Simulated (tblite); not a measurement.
**Geometry relaxation, with input and output: C3H8O2Si (part 1 of 2)**

- system: C3H8O2Si, SMILES [SiH3]O[C@@H]1CCO1
- method: GFN2-xTB geometry optimisation, gas phase (tblite 0.8.0)

It belongs to a series of runs on one base structure; here: Ge replaced by C.

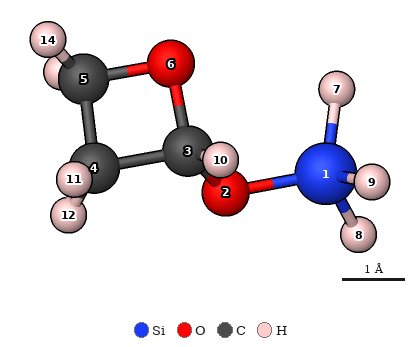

The structure as given in the input (ball-and-stick view, seen at an oblique angle; atoms are numbered from 1 in the order of the input).

The input:
```
{"job": {"kind": "relax", "xc": "GFN2-xTB", "basis": "xTB"}, "charge": 0, "multiplicity": 1}
Si     2.260600     0.971700    -0.028400
O      0.943800     0.198200    -0.707300
C      0.035900    -0.453400     0.200100
C     -1.189700    -1.086300    -0.490800
C     -1.975300     0.050800     0.146200
O     -0.839100     0.462300     0.923400
H      1.824300     2.229200     0.637400
H      3.230300     1.308000    -1.094500
H      2.915300     0.069200     0.951200
H      0.522200    -1.151900     0.884100
H     -1.449200    -2.088800    -0.106200
H     -1.178300    -1.106600    -1.573200
H     -2.287900     0.842800    -0.543500
H     -2.813600    -0.245700     0.764400
```

The first line tells a small driver script what to run in tblite; the rest is the geometry in Å.

Run as:
```bash
OMP_NUM_THREADS=1 python <driver script> task.json out
```

Log:
```
step      E/eV     max force
  0    -554.83239    2.055
  1    -554.92876    1.206
  2    -554.98669    0.664
  3    -555.00365    0.451
  4    -555.01863    0.405
  5    -555.02878    0.365
  6    -555.04646    0.361
  7    -555.06014    0.304
  8    -555.07303    0.332
  9    -555.08277    0.281
 10    -555.09049    0.226
 11    -555.09580    0.212
 12    -555.10006    0.157
 13    -555.10341    0.167
 14    -555.10627    0.147
 15    -555.10906    0.123
 16    -555.11185    0.137
 17    -555.11462    0.175
 18    -555.11747    0.146
 19    -555.12036    0.138
 20    -555.12330    0.126
 21    -555.12618    0.132
 22    -555.12888    0.143
 23    -555.13156    0.131
 24    -555.13426    0.116
 25    -555.13659    0.106
 26    -555.13830    0.096
 27    -555.13946    0.094
 28    -555.14026    0.075
 29    -555.14084    0.057
 30    -555.14127    0.050
 31    -555.14159    0.049
 32    -555.14182    0.043
 33    -555.14199    0.029
 34    -555.14213    0.029
 35    -555.14227    0.031
 36    -555.14239    0.034
 37    -555.14249    0.024
 38    -555.14259    0.029
 39    -555.14271    0.029
 40    -555.14284    0.027
 41    -555.14297    0.031
 42    -555.14308    0.031
 43    -555.14321    0.030
 44    -555.14340    0.034
 45    -555.14365    0.051
 46    -555.14391    0.055
 47    -555.14415    0.045
 48    -555.14437    0.047
 49    -555.14464    0.047
 50    -555.14503    0.054
 51    -555.14561    0.073
 52    -555.14641    0.078
 53    -555.14740    0.105
 54    -555.14838    0.109
 55    -555.14921    0.089
 56    -555.14985    0.072
 57    -555.15046    0.069
 58    -555.15108    0.075
 59    -555.15173    0.095
 60    -555.15247    0.058
 61    -555.15325    0.060
 62    -555.15364    0.062
 63    -555.15466    0.073
 64    -555.15552    0.069
 65    -555.15626    0.114
 66    -555.15773    0.111
 67    -555.15968    0.146
 68    -555.16116    0.339
 69    -555.16556    0.221
 70    -555.17013    0.202
 71    -555.17356    0.210
 72    -555.17700    0.163
 73    -555.18452    0.141
 74    -555.18697    0.149
 75    -555.18713    0.294
 76    -555.19153    0.108
 77    -555.19292    0.123
 78    -555.19560    0.162
 79    -555.19770    0.147
 80    -555.19990    0.111
 81    -555.20092    0.058
 82    -555.20141    0.040
 83    -555.20168    0.038
 84    -555.20205    0.046
 85    -555.20256    0.053
 86    -555.20318    0.048
 87    -555.20371    0.048
 88    -555.20412    0.049
 89    -555.20444    0.048
 90    -555.20474    0.049
 91    -555.20503    0.042
 92    -555.20551    0.040
 93    -555.20579    0.035
 94    -555.20613    0.032
 95    -555.20641    0.032
 96    -555.20674    0.040
 97    -555.20719    0.055
 98    -555.20778    0.050
 99    -555.20826    0.038
100    -555.20847    0.034
101    -555.20859    0.033
102    -555.20880    0.030
103    -555.20910    0.043
104    -555.20939    0.032
105    -555.20960    0.053
106    -555.20974    0.038
107    -555.20984    0.033
108    -555.20993    0.036
109    -555.21012    0.045
110    -555.21033    0.053
111    -555.21061    0.051
112    -555.21092    0.042
113    -555.21122    0.037
114    -555.21148    0.033
115    -555.21169    0.032
116    -555.21184    0.029
117    -555.21193    0.020
118    -555.21198    0.016
119    -555.21201    0.013
120    -555.21205    0.011
121    -555.21207    0.010
122    -555.21210    0.009
```

Trajectory as extended XYZ (Å, eV, eV/Å), 34 of the 123 frames kept, from step=0 to step=122:
```
14
Properties=species:S:1:pos:R:3:forces:R:3 step=0 energy=-554.83239
Si    2.2606    0.9717   -0.0284   -0.1250   0.2840  -0.0250
O     0.9438    0.1982   -0.7073   -0.3270  -0.6300   1.9290
C     0.0359   -0.4534    0.2001   -0.4490   0.8410  -0.8280
C    -1.1897   -1.0863   -0.4908    0.0340  -0.2700  -0.0380
C    -1.9753    0.0508    0.1462    0.0920   0.1980   0.0030
O    -0.8391    0.4623    0.9234    0.7730  -0.6840  -0.7820
H     1.8243    2.2292    0.6374    0.0800  -0.4460  -0.1670
H     3.2303    1.3080   -1.0945   -0.5260  -0.2790   0.0770
H     2.9153    0.0692    0.9512   -0.2100   0.1520  -0.2100
H     0.5222   -1.1519    0.8841    0.4490   0.3310  -0.0020
H    -1.4492   -2.0888   -0.1062    0.2030   0.5010  -0.1400
H    -1.1783   -1.1066   -1.5732    0.1340   0.0510  -0.1060
H    -2.2879    0.8428   -0.5435    0.0460  -0.0520   0.0200
H    -2.8136   -0.2457    0.7644   -0.1730   0.0020   0.2670
14
Properties=species:S:1:pos:R:3:forces:R:3 step=4 energy=-555.01863
Si    2.2509    0.9798   -0.0171    0.0590   0.0340   0.1350
O     0.9521    0.1771   -0.6120   -0.0290  -0.1160  -0.1900
C     0.0225   -0.4572    0.1860    0.0790   0.1750   0.0400
C    -1.1909   -1.0847   -0.5110    0.0430   0.0060  -0.0480
C    -1.9733    0.0516    0.1456   -0.0020   0.0220  -0.0550
O    -0.8137    0.4504    0.8888   -0.0880   0.0210   0.0340
H     1.8250    2.2071    0.6318   -0.0690   0.1230   0.1120
H     3.1787    1.2794   -1.1011   -0.2990  -0.1840  -0.2010
H     2.9004    0.0826    0.9370    0.0680  -0.0330   0.1190
H     0.5479   -1.1202    0.8775    0.0820  -0.1460   0.1990
H    -1.4340   -2.0660   -0.1125    0.0220  -0.0250  -0.0770
H    -1.1686   -1.1031   -1.5922    0.0510   0.0450  -0.1200
H    -2.2851    0.8415   -0.5419   -0.0420   0.0300  -0.0040
H    -2.8125   -0.2388    0.7839    0.1250   0.0490   0.0550
14
Properties=species:S:1:pos:R:3:forces:R:3 step=7 energy=-555.06014
Si    2.2474    0.9843    0.0139   -0.0980   0.0180  -0.1130
O     0.9709    0.1581   -0.5980   -0.1240  -0.0440  -0.0100
C     0.0300   -0.4601    0.1993    0.0290   0.1660  -0.1580
C    -1.1816   -1.0765   -0.5331    0.1490  -0.0400   0.1540
C    -1.9709    0.0530    0.1343    0.0980   0.0680   0.0200
O    -0.8191    0.4601    0.8811    0.2490  -0.1300  -0.0330
H     1.8116    2.2177    0.6509   -0.0180   0.0530   0.0910
H     3.0876    1.2254   -1.1467   -0.1320  -0.0670  -0.1440
H     2.9049    0.0855    0.9521    0.1420  -0.0390   0.2110
H     0.5694   -1.1186    0.9023   -0.2770  -0.0030   0.0130
H    -1.4201   -2.0590   -0.1318   -0.0360  -0.0260  -0.1670
H    -1.1521   -1.0917   -1.6247    0.0890   0.0870   0.2770
H    -2.2918    0.8467   -0.5420   -0.0720   0.0340  -0.0490
H    -2.7869   -0.2253    0.8054    0.0000  -0.0760  -0.0890
14
Properties=species:S:1:pos:R:3:forces:R:3 step=11 energy=-555.09580
Si    2.2371    0.9849    0.0271    0.0620  -0.0360   0.0150
O     0.9780    0.1432   -0.5951    0.0480  -0.0370   0.0170
C     0.0394   -0.4586    0.1979   -0.0360  -0.0530   0.0940
C    -1.1623   -1.0707   -0.5297   -0.1070   0.0170  -0.0130
C    -1.9531    0.0627    0.1315   -0.0120  -0.0110   0.0420
O    -0.7955    0.4671    0.8739   -0.0770   0.1680  -0.0090
H     1.8011    2.2258    0.6774    0.0570  -0.1420  -0.0410
H     2.9905    1.1721   -1.2038   -0.0240   0.0280   0.0050
H     2.9243    0.0964    0.9878   -0.0380   0.1940  -0.0760
H     0.5414   -1.1182    0.9212   -0.0150  -0.0720   0.0160
H    -1.4155   -2.0630   -0.1717   -0.0350  -0.0530  -0.0020
H    -1.1202   -1.0650   -1.6124    0.0880   0.0960  -0.0560
H    -2.3025    0.8509   -0.5452    0.0880  -0.0530   0.0450
H    -2.7635   -0.2280    0.8041    0.0000  -0.0490  -0.0370
14
Properties=species:S:1:pos:R:3:forces:R:3 step=15 energy=-555.10906
Si    2.2387    0.9790    0.0237   -0.0490  -0.0090  -0.0900
O     0.9855    0.1216   -0.5823   -0.0150  -0.1060   0.0460
C     0.0350   -0.4609    0.2115   -0.0050  -0.0300   0.0290
C    -1.1643   -1.0670   -0.5293    0.0830   0.0080  -0.0060
C    -1.9490    0.0650    0.1360   -0.0430  -0.0180  -0.0450
O    -0.7935    0.4908    0.8659   -0.0070  -0.1190   0.0130
H     1.8068    2.2053    0.6824   -0.0150   0.0500  -0.0020
H     2.9464    1.1567   -1.2294    0.0780   0.0560  -0.0540
H     2.9331    0.1351    0.9957    0.1110  -0.0120   0.0520
H     0.5228   -1.1310    0.9355   -0.0280   0.0140   0.0700
H    -1.4215   -2.0696   -0.1935   -0.0180   0.0720  -0.0530
H    -1.0893   -1.0322   -1.6121    0.0010   0.0410   0.0220
H    -2.2937    0.8468   -0.5417   -0.0600   0.0490  -0.0430
H    -2.7576   -0.2400    0.8006   -0.0330   0.0040   0.0610
14
Properties=species:S:1:pos:R:3:forces:R:3 step=18 energy=-555.11747
Si    2.2366    0.9723    0.0077    0.0610   0.0020   0.0850
O     0.9901    0.0878   -0.5691    0.0810   0.0300   0.0510
C     0.0301   -0.4682    0.2297    0.0010  -0.1450  -0.0200
C    -1.1581   -1.0627   -0.5316   -0.0920   0.0280  -0.0090
C    -1.9554    0.0630    0.1329    0.0350   0.0330   0.0140
O    -0.7997    0.4918    0.8650    0.0160  -0.0600   0.0610
H     1.8097    2.1963    0.6819   -0.0370   0.0190  -0.0770
H     2.9344    1.1600   -1.2529    0.0210   0.0180   0.0050
H     2.9570    0.1654    1.0046    0.0500   0.0170  -0.0830
H     0.5071   -1.1424    0.9605   -0.0690   0.0700   0.0520
H    -1.4308   -2.0649   -0.2158   -0.0100  -0.0170  -0.0650
H    -1.0670   -1.0011   -1.6123    0.0080  -0.0140   0.0310
H    -2.2958    0.8500   -0.5445   -0.0950  -0.0280   0.0240
H    -2.7591   -0.2477    0.8068    0.0300   0.0470  -0.0690
14
Properties=species:S:1:pos:R:3:forces:R:3 step=22 energy=-555.12888
Si    2.2482    0.9665    0.0001   -0.0060   0.0270   0.0010
O     1.0124    0.0402   -0.5315   -0.0100  -0.0050   0.0480
C     0.0236   -0.4951    0.2516    0.0120   0.1350   0.0460
C    -1.1640   -1.0546   -0.5382    0.0900  -0.0420  -0.0030
C    -1.9567    0.0677    0.1319    0.0030  -0.0270   0.0010
O    -0.8026    0.4809    0.8736    0.0020   0.0920  -0.0500
H     1.8028    2.1897    0.6604   -0.0530   0.0530  -0.0690
H     2.9170    1.1666   -1.2805   -0.0370  -0.0300   0.0930
H     3.0094    0.2104    0.9982    0.1000  -0.0510  -0.0360
H     0.4699   -1.1509    1.0123   -0.0160  -0.1040  -0.0110
H    -1.4503   -2.0646   -0.2658   -0.0470  -0.0320  -0.0360
H    -1.0335   -0.9586   -1.6106   -0.0360  -0.0250  -0.0470
H    -2.3194    0.8498   -0.5407    0.0400   0.0240   0.0490
H    -2.7576   -0.2484    0.8019   -0.0430  -0.0150   0.0140
14
Properties=species:S:1:pos:R:3:forces:R:3 step=26 energy=-555.13830
Si    2.2561    0.9669    0.0067   -0.0310  -0.0180   0.0500
O     1.0339    0.0053   -0.4872    0.0030  -0.0080   0.0020
C     0.0204   -0.5021    0.2772   -0.0330  -0.0830  -0.0270
C    -1.1561   -1.0522   -0.5449   -0.0520   0.0480   0.0110
C    -1.9560    0.0664    0.1313   -0.0260   0.0070  -0.0060
O    -0.8040    0.4918    0.8696   -0.0130  -0.0140  -0.0210
H     1.7821    2.1990    0.6264   -0.0260   0.0350   0.0010
H     2.8897    1.1600   -1.2866    0.0310  -0.0160  -0.0220
H     3.0742    0.2355    0.9807    0.0390   0.0150  -0.0170
H     0.4342   -1.1735    1.0487   -0.0500   0.0050  -0.0510
H    -1.4709   -2.0677   -0.3152    0.0620   0.0680   0.0270
H    -1.0140   -0.9325   -1.6168    0.0050   0.0050   0.0640
H    -2.3304    0.8540   -0.5269    0.0530   0.0160  -0.0350
H    -2.7599   -0.2514    0.7999    0.0390  -0.0600   0.0230
14
Properties=species:S:1:pos:R:3:forces:R:3 step=30 energy=-555.14127
Si    2.2561    0.9647    0.0103   -0.0020   0.0160  -0.0220
O     1.0430   -0.0167   -0.4668    0.0070  -0.0120  -0.0020
C     0.0136   -0.5117    0.2849    0.0110   0.0360  -0.0010
C    -1.1599   -1.0452   -0.5469    0.0250  -0.0070  -0.0180
C    -1.9593    0.0685    0.1312    0.0150   0.0100  -0.0010
O    -0.8057    0.4940    0.8667    0.0080  -0.0110   0.0320
H     1.7712    2.2033    0.6127   -0.0130  -0.0150   0.0030
H     2.8809    1.1551   -1.2921   -0.0060  -0.0270   0.0300
H     3.1083    0.2556    0.9720    0.0000   0.0240  -0.0050
H     0.4083   -1.1868    1.0601   -0.0200  -0.0280  -0.0060
H    -1.4727   -2.0616   -0.3321    0.0030  -0.0140   0.0380
H    -1.0011   -0.9143   -1.6122   -0.0150   0.0110  -0.0460
H    -2.3277    0.8580   -0.5271   -0.0210   0.0070  -0.0010
H    -2.7556   -0.2634    0.8021    0.0080   0.0100  -0.0010
14
Properties=species:S:1:pos:R:3:forces:R:3 step=33 energy=-555.14199
Si    2.2553    0.9662    0.0117   -0.0120  -0.0040   0.0010
O     1.0466   -0.0216   -0.4624   -0.0020   0.0040   0.0040
C     0.0133   -0.5116    0.2854    0.0070  -0.0210   0.0040
C    -1.1591   -1.0433   -0.5501    0.0180   0.0040   0.0030
C    -1.9580    0.0704    0.1308    0.0090  -0.0120  -0.0040
O    -0.8051    0.4934    0.8691    0.0100   0.0010  -0.0120
H     1.7657    2.2039    0.6106   -0.0130  -0.0070   0.0070
H     2.8765    1.1481   -1.2905    0.0200  -0.0050  -0.0210
H     3.1153    0.2621    0.9690    0.0000   0.0220   0.0150
H     0.4006   -1.1925    1.0602   -0.0050  -0.0110  -0.0110
H    -1.4702   -2.0603   -0.3300    0.0040   0.0230  -0.0040
H    -1.0009   -0.9105   -1.6166   -0.0200  -0.0100   0.0070
H    -2.3288    0.8599   -0.5273   -0.0060  -0.0010   0.0230
H    -2.7518   -0.2648    0.8029   -0.0090   0.0170  -0.0120
14
Properties=species:S:1:pos:R:3:forces:R:3 step=37 energy=-555.14249
Si    2.2549    0.9664    0.0101    0.0160   0.0090  -0.0040
O     1.0505   -0.0292   -0.4561    0.0150  -0.0100  -0.0050
C     0.0134   -0.5156    0.2875    0.0000   0.0070  -0.0100
C    -1.1574   -1.0408   -0.5521   -0.0230  -0.0020   0.0000
C    -1.9562    0.0707    0.1307   -0.0080   0.0130   0.0090
O    -0.8029    0.4928    0.8691    0.0040  -0.0030   0.0010
H     1.7587    2.2013    0.6089   -0.0140   0.0010  -0.0040
H     2.8774    1.1434   -1.2941   -0.0030  -0.0040   0.0070
H     3.1239    0.2767    0.9698   -0.0030   0.0100   0.0140
H     0.3915   -1.2015    1.0619    0.0180  -0.0040  -0.0030
H    -1.4701   -2.0563   -0.3326   -0.0110  -0.0180  -0.0110
H    -1.0018   -0.9059   -1.6182   -0.0020  -0.0090  -0.0030
H    -2.3309    0.8615   -0.5228    0.0120   0.0160  -0.0040
H    -2.7516   -0.2639    0.8008   -0.0020  -0.0050   0.0110
14
Properties=species:S:1:pos:R:3:forces:R:3 step=41 energy=-555.14297
Si    2.2565    0.9689    0.0097   -0.0270  -0.0110   0.0110
O     1.0568   -0.0347   -0.4545   -0.0110  -0.0060  -0.0110
C     0.0147   -0.5183    0.2848    0.0010  -0.0080   0.0010
C    -1.1607   -1.0397   -0.5534    0.0200  -0.0100   0.0000
C    -1.9556    0.0735    0.1327    0.0130  -0.0100  -0.0070
O    -0.7990    0.4912    0.8686    0.0040  -0.0080   0.0090
H     1.7478    2.1998    0.6075   -0.0020   0.0020  -0.0200
H     2.8800    1.1373   -1.2948    0.0010   0.0070   0.0070
H     3.1265    0.2900    0.9761    0.0020   0.0040   0.0120
H     0.3915   -1.2086    1.0573   -0.0030   0.0130  -0.0110
H    -1.4718   -2.0563   -0.3344   -0.0200   0.0020   0.0020
H    -1.0074   -0.9087   -1.6204   -0.0020   0.0140  -0.0030
H    -2.3282    0.8675   -0.5187    0.0110   0.0000   0.0020
H    -2.7516   -0.2622    0.8024    0.0160   0.0110   0.0080
14
Properties=species:S:1:pos:R:3:forces:R:3 step=44 energy=-555.14340
Si    2.2536    0.9694    0.0107    0.0060  -0.0170   0.0050
O     1.0585   -0.0371   -0.4597   -0.0150   0.0100  -0.0050
C     0.0164   -0.5202    0.2802   -0.0020  -0.0220  -0.0050
C    -1.1617   -1.0413   -0.5540   -0.0270   0.0120  -0.0110
C    -1.9532    0.0744    0.1339    0.0130   0.0000   0.0060
O    -0.7950    0.4870    0.8706    0.0130  -0.0050  -0.0170
H     1.7383    2.1998    0.6026   -0.0070   0.0070  -0.0180
H     2.8877    1.1358   -1.2896   -0.0110   0.0060   0.0150
H     3.1247    0.2987    0.9841   -0.0240   0.0070  -0.0040
H     0.3947   -1.2120    1.0485    0.0120  -0.0190   0.0250
H    -1.4770   -2.0568   -0.3319    0.0020   0.0240   0.0000
H    -1.0158   -0.9124   -1.6225    0.0100   0.0110   0.0090
H    -2.3225    0.8727   -0.5155    0.0140  -0.0280   0.0110
H    -2.7494   -0.2584    0.8053    0.0170   0.0120  -0.0110
14
Properties=species:S:1:pos:R:3:forces:R:3 step=48 energy=-555.14437
Si    2.2471    0.9668    0.0135   -0.0140   0.0260  -0.0150
O     1.0651   -0.0539   -0.4616    0.0160  -0.0170   0.0060
C     0.0197   -0.5345    0.2751    0.0150   0.0000   0.0170
C    -1.1666   -1.0401   -0.5588    0.0250   0.0060   0.0150
C    -1.9434    0.0782    0.1381   -0.0020   0.0150   0.0050
O    -0.7798    0.4787    0.8706    0.0130   0.0040   0.0140
H     1.7112    2.1990    0.5829   -0.0100   0.0090  -0.0140
H     2.8870    1.1276   -1.2836    0.0040   0.0030  -0.0040
H     3.1258    0.3332    1.0035   -0.0380  -0.0270  -0.0030
H     0.3947   -1.2292    1.0432   -0.0040  -0.0310  -0.0060
H    -1.4921   -2.0522   -0.3393    0.0070  -0.0020  -0.0090
H    -1.0226   -0.9055   -1.6266    0.0100   0.0020   0.0030
H    -2.3082    0.8806   -0.5057   -0.0100   0.0200  -0.0220
H    -2.7385   -0.2490    0.8116   -0.0130  -0.0070   0.0120
14
Properties=species:S:1:pos:R:3:forces:R:3 step=52 energy=-555.14641
Si    2.2278    0.9724    0.0141   -0.0180  -0.0120   0.0090
O     1.0802   -0.0849   -0.4695    0.0250  -0.0340   0.0400
C     0.0332   -0.5607    0.2683   -0.0350   0.0210   0.0020
C    -1.1691   -1.0351   -0.5616   -0.0020  -0.0200  -0.0040
C    -1.9230    0.0915    0.1491    0.0240  -0.0310  -0.0170
O    -0.7446    0.4627    0.8762   -0.0470  -0.0050   0.0300
H     1.6552    2.2064    0.5398   -0.0170   0.0170  -0.0060
H     2.8930    1.1165   -1.2691    0.0350   0.0130  -0.0540
H     3.0931    0.3748    1.0384   -0.0400  -0.0170  -0.0070
H     0.4029   -1.2744    1.0255   -0.0340   0.0460  -0.0530
H    -1.5136   -2.0420   -0.3489    0.0080  -0.0230   0.0040
H    -1.0343   -0.8976   -1.6308    0.0270   0.0170   0.0210
H    -2.2811    0.8997   -0.4952    0.0320  -0.0010   0.0670
H    -2.7204   -0.2296    0.8266    0.0420   0.0310  -0.0340
14
Properties=species:S:1:pos:R:3:forces:R:3 step=55 energy=-555.14921
Si    2.2017    0.9779    0.0100    0.0410  -0.0100  -0.0230
O     1.1040   -0.1357   -0.4658   -0.0040   0.0400   0.0030
C     0.0434   -0.5925    0.2651   -0.0050   0.0030  -0.0210
C    -1.1714   -1.0309   -0.5648   -0.0230   0.0020  -0.0290
C    -1.8954    0.1041    0.1613   -0.0110  -0.0200   0.0000
O    -0.7077    0.4412    0.8892   -0.0170  -0.0310  -0.0140
H     1.5846    2.2157    0.4775   -0.0120  -0.0190  -0.0180
H     2.9077    1.1107   -1.2575   -0.0210  -0.0130   0.0110
H     3.0489    0.4273    1.0753   -0.0320   0.0090  -0.0080
H     0.3999   -1.3283    1.0032   -0.0260   0.0190   0.0490
H    -1.5414   -2.0323   -0.3658    0.0360   0.0030  -0.0030
H    -1.0368   -0.8769   -1.6311    0.0250  -0.0090  -0.0070
H    -2.2437    0.9236   -0.4734    0.0560   0.0270   0.0630
H    -2.6944   -0.2044    0.8398   -0.0070   0.0000  -0.0030
14
Properties=species:S:1:pos:R:3:forces:R:3 step=59 energy=-555.15173
Si    2.1764    0.9814    0.0018   -0.0850  -0.0040   0.0430
O     1.1382   -0.2017   -0.4469   -0.0190   0.0380  -0.0100
C     0.0547   -0.6363    0.2629    0.0150  -0.0070   0.0390
C    -1.1732   -1.0210   -0.5788    0.0710   0.0230   0.0370
C    -1.8626    0.1164    0.1762    0.0140   0.0330   0.0140
O    -0.6632    0.4106    0.9007   -0.0020  -0.0210   0.0560
H     1.4911    2.2132    0.3964    0.0340  -0.0640  -0.0510
H     2.9000    1.0863   -1.2563    0.0150  -0.0120  -0.0050
H     3.0029    0.5168    1.1221   -0.0050   0.0100  -0.0250
H     0.3765   -1.3942    0.9969   -0.0040   0.0210  -0.0130
H    -1.5666   -2.0177   -0.4010    0.0200   0.0190  -0.0350
H    -1.0249   -0.8415   -1.6389   -0.0170  -0.0250  -0.0200
H    -2.1862    0.9650   -0.4289   -0.0030   0.0380  -0.0280
H    -2.6638   -0.1777    0.8569   -0.0340  -0.0480  -0.0020
```

Time and hardware: the GFN2-xTB geometry optimisation behind this (14 atoms in its input) needed 0.99 s (wall time) on one thread of Arm Neoverse N1, with a peak memory of 0.18 GiB. The host was shared with other jobs, which can slow a run.
